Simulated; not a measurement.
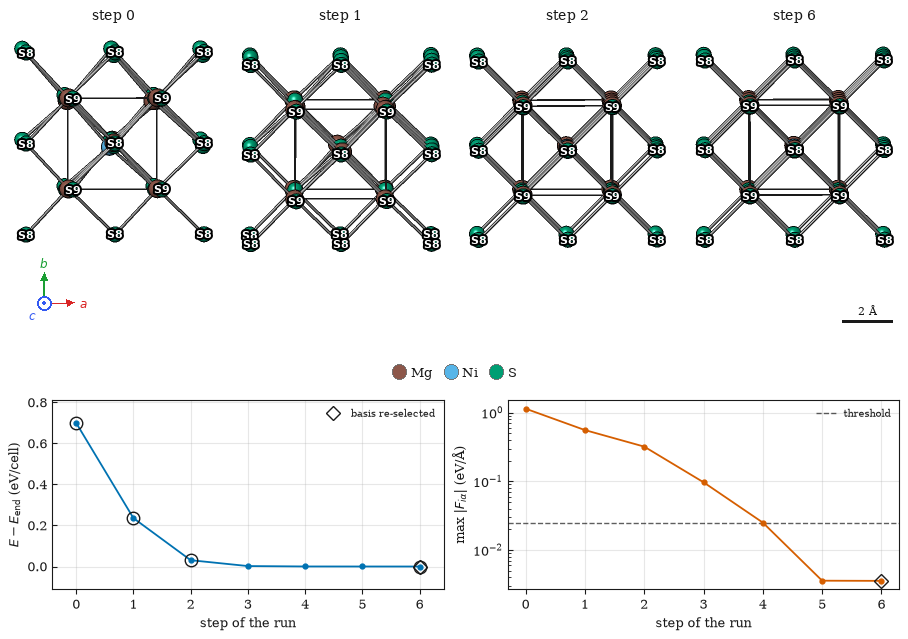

Frames of a relaxation of solid Mg5NiS6 (a generated structure, set up in P1) (coarse preliminary run), marked on the history of the run. Style: ball-and-stick. Shown: the cell of the calculation, along the c axis.

The calculation used DFT PBE, scalar-relativistic, plane waves, PAW. (plane-wave cutoff 420 eV; k-point mesh 6 × 6 × 2; occupations gaussian; smearing width 0.2 eV; no spin polarisation; cell and atoms relaxed; force threshold 0.025 eV/Å; at most 60 steps)

### What happens along the run?

Over 5 accepted moves (6 points after the start) the energy falls by 0.700 eV per cell of the calculation. Largest force component: 1.1 eV/Å at the start, 0.0036 eV/Å at the end. Pressure: 2.43 GPa at the start and 0.00 GPa at the end. At 1 point the geometry stayed and the basis and grid were re-selected for the new cell (energy shift of 0.1 meV per cell of the calculation at most each time). The atom that moves furthest relative to the cell is an S atom (0.24 Å in a general direction near −a). By element the largest moves are S 0.24 Å, Mg 0.19 Å, Ni 0.17 Å. The volume changes by +0.7 %, with a 3.630 → 3.657 Å (+0.8 %), b 3.715 → 3.657 Å (−1.6 %), c 15.131 → 15.354 Å (+1.5 %), α 88.3° → 90.0°, β 90.4° → 90.0°, γ 89.9° → 90.0°. Some distances before and after: Mg–S 2.856 → 2.586 Å, Mg–S 2.335 → 2.586 Å, Mg–S 2.405 → 2.645 Å, Ni–S 2.805 → 2.586 Å. Among the angles between lasting bonds that change: Mg–S–Mg 168.9° → 180.0°, Mg–S–Mg 168.2° → 179.2°, S–Mg–S 168.2° → 179.2°. The space group (tolerance 0.01 Å) goes from P1 (No. 1) to P4/mmm (No. 123). Cost: 6.8 min on 1 thread of Arm Neoverse V2, on a shared host, peak memory 0.65 GiB. From step 0 to 1: an S atom moves most (0.19 Å), volume +0.7 %, energy −0.464 eV per cell of the calculation. From step 1 to 2: a Mg atom moves most (0.17 Å), volume −0.4 %, energy −0.205 eV per cell of the calculation. From step 2 to 6: a Mg atom moves most (0.06 Å), volume +0.3 %, energy −30.8 meV per cell of the calculation.

| step | E − E(0), meV/atom | largest force component, eV/Å | pressure, GPa | volume, Å³/atom | note |
| --- | --- | --- | --- | --- | --- |
| 0 | 0.00 | 1.1445 | 2.43 | 16.994 |  |
| 1 | -38.66 | 0.5583 | 0.84 | 17.121 |  |
| 2 | -55.75 | 0.3206 | 0.45 | 17.060 |  |
| 3 | -58.13 | 0.0970 | 0.13 | 17.086 |  |
| 4 | -58.30 | 0.0251 | 0.01 | 17.109 |  |
| 5 | -58.31 | 0.0036 | 0.00 | 17.113 |  |
| 6 | -58.32 | 0.0036 | 0.00 | 17.113 | same geometry, new basis |

Limits of the set-up: an element that often carries a moment was run without spin polarisation.
